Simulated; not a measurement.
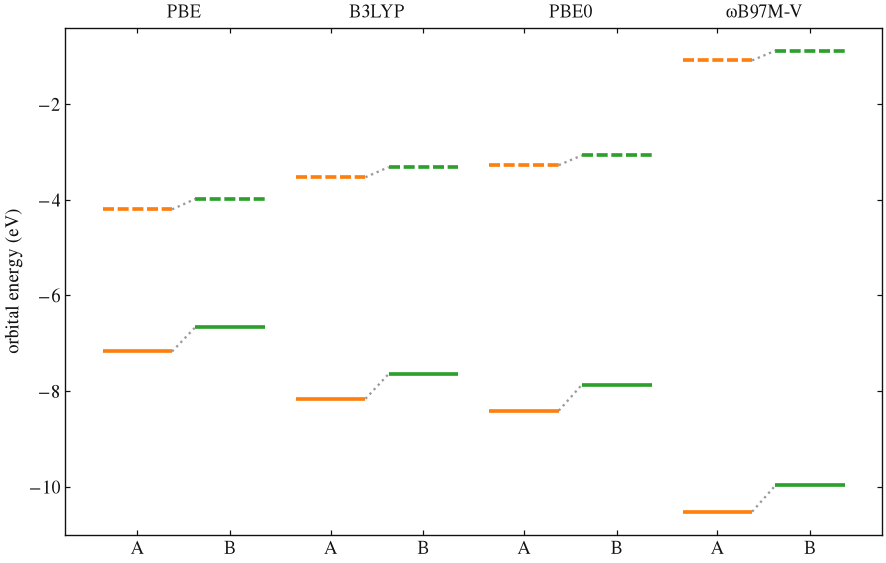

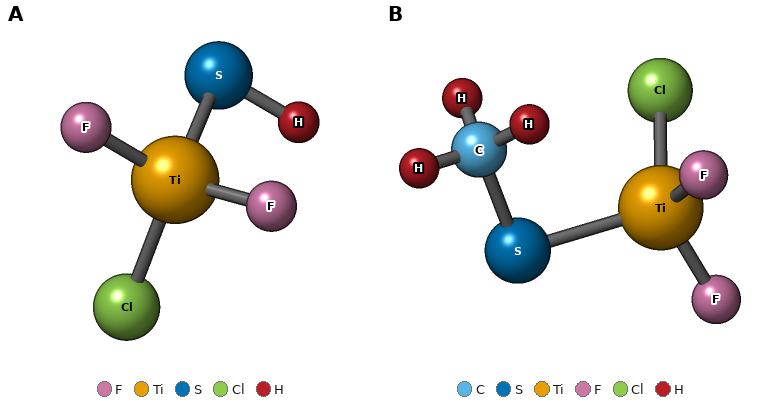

One change: A, TiHSClF₂ (SMILES [F][Ti]([F])([SH])[Cl]), becomes B, CH₃ClF₂STi (SMILES C[S][Ti]([F])([F])[Cl]). H on S is replaced by CH₃. HOMO (solid) and LUMO (dashed) computed in def2-TZVPP at PBE0-D4/def2-TZVP geometries, both minima by their frequencies, gas phase.

### What does the change do to HOMO and LUMO?

PBE: the HOMO rises by 0.51 eV, the LUMO rises by 0.22 eV, and the separation goes from 2.97 to 2.68 eV. B3LYP: the HOMO rises by 0.52 eV, the LUMO rises by 0.21 eV, and the separation goes from 4.63 to 4.32 eV. PBE0: the HOMO rises by 0.54 eV, the LUMO rises by 0.21 eV, and the separation goes from 5.13 to 4.79 eV. ωB97M-V: the HOMO rises by 0.55 eV, the LUMO rises by 0.20 eV, and the separation goes from 9.43 to 9.09 eV.

### Do the functionals agree on the effect?

They agree on the direction for both levels; the HOMO shift lies between 0.51 and 0.55 eV and the LUMO shift between 0.20 and 0.22 eV, while the separations themselves differ by up to 6.5 eV between functionals.

Known limits of this run: one conformer of each flexible molecule.
